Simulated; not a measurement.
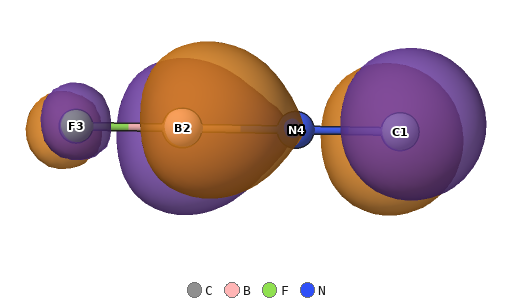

*CBFN (SMILES [C-]#[N+][B+]F) (charge +1). The LUMO at ±0.15 Å⁻³ᐟ² (orange and purple are the two phases), seen from one side.*

Geometry: B3LYP/6-31G*.

Computed with isolated molecule in a Gaussian basis; Kohn-Sham density functional theory, functional PBE0.

Q: What is the character of this orbital?

A: By Hirshfeld shares it lies mainly on C1 (about 45 %), B2 (about 35 %), N4 (about 15 %) and F3 (about 10 %). It is one of a degenerate set, so its orientation is arbitrary. Its energy is −9.73 eV.

The run behind this (4 atoms in its input) took 6 s on one thread of Intel Xeon at 2.5 GHz (Skylake/Cascade Lake). The host was shared, so the time is rough. The program was a development build.
